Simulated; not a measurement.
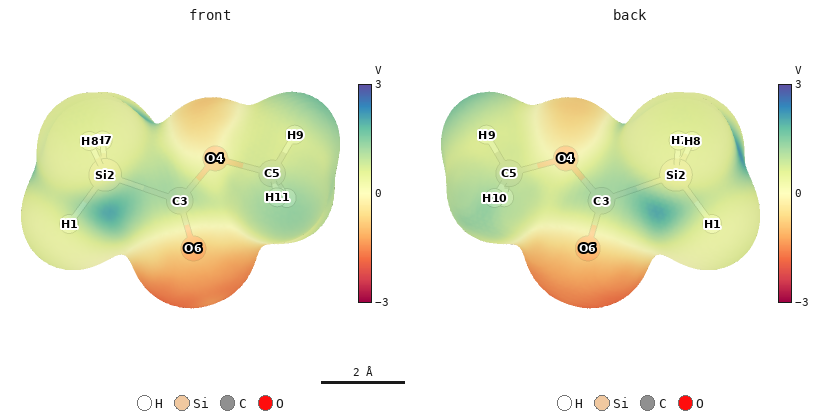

The picture shows: C$_{2}$H$_{6}$O$_{2}$Si. The molecular electrostatic potential painted on the density surface at 0.004 e/bohr³, seen from the front and from behind; red is negative and blue positive.

The reactant side of a reaction path; geometry: PBE0-D4/def2-TZVP.

Computed with RKS PBE0-D4/def2-TZVPP.

```json
{"atom": "H", "x (Å)": "2.1548", "y (Å)": "-2.2535", "z (Å)": "0.0211"}
{"atom": "Si", "x (Å)": "1.3637", "y (Å)": "-1.3039", "z (Å)": "0.8347"}
{"atom": "C", "x (Å)": "0.2443", "y (Å)": "-0.3022", "z (Å)": "-0.3646"}
{"atom": "O", "x (Å)": "-0.5217", "y (Å)": "0.5767", "z (Å)": "0.3000"}
{"atom": "C", "x (Å)": "-1.3909", "y (Å)": "1.3744", "z (Å)": "-0.5063"}
{"atom": "O", "x (Å)": "0.2203", "y (Å)": "-0.4314", "z (Å)": "-1.5595"}
{"atom": "H", "x (Å)": "0.5052", "y (Å)": "-2.0264", "z (Å)": "1.8054"}
{"atom": "H", "x (Å)": "2.2518", "y (Å)": "-0.3625", "z (Å)": "1.5603"}
{"atom": "H", "x (Å)": "-1.9281", "y (Å)": "2.0191", "z (Å)": "0.1850"}
{"atom": "H", "x (Å)": "-2.0855", "y (Å)": "0.7413", "z (Å)": "-1.0597"}
{"atom": "H", "x (Å)": "-0.8141", "y (Å)": "1.9685", "z (Å)": "-1.2162"}
```

Which sites attract a positive test charge, and which a negative one?

Answer. A positive charge is drawn to the negative regions and a negative charge to the positive ones. The most negative region (about −1.7 V) lies over O6, the most positive (about +2.0 V) over Si2. O6 is a likely acceptor of a hydrogen bond.

Time and hardware: the PBE0-D4/def2-TZVPP run behind this (11 atoms in its input) needed 2 s of wall time on 4 threads of Arm Neoverse V2. Command: `dft run in.yaml --threads 4 --pin off --events-out ev --progress --plain --max-ram 9574MiB`. The host was shared, and the program was a development build.
